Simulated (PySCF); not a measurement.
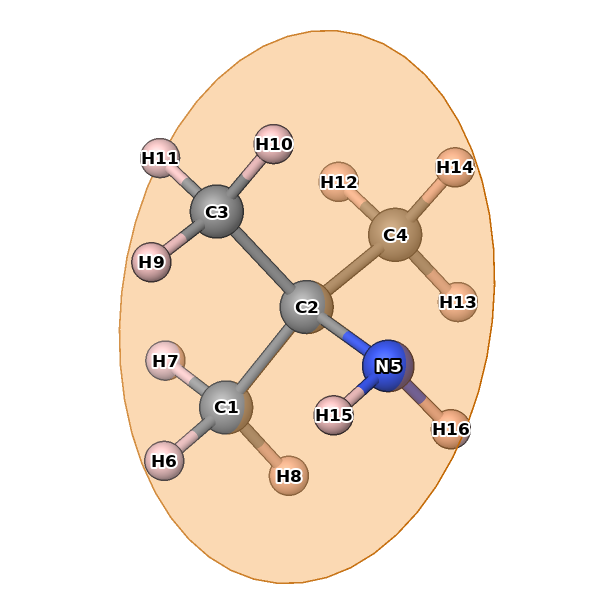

A disc through the centre of mass is drawn in. Atoms fade into the background with distance from the viewer. The computed structure is the end point of a GFN2-xTB optimisation. No frequency run is at hand to confirm it as a minimum.

Is the plane of the disc a mirror plane of the structure?

Answer. Yes. The reflection leaves C1, C2, N5, H7 in place and moves C3 ↔ C4; H6 ↔ H8; H9 ↔ H13; H10 ↔ H14; H11 ↔ H12; H15 ↔ H16. The point group is Cs.

Timing: the PBE0/pcSseg-1 NMR shielding run behind this (16 atoms in its input) took 9.5 s (wall time) on one thread (processor not recorded).
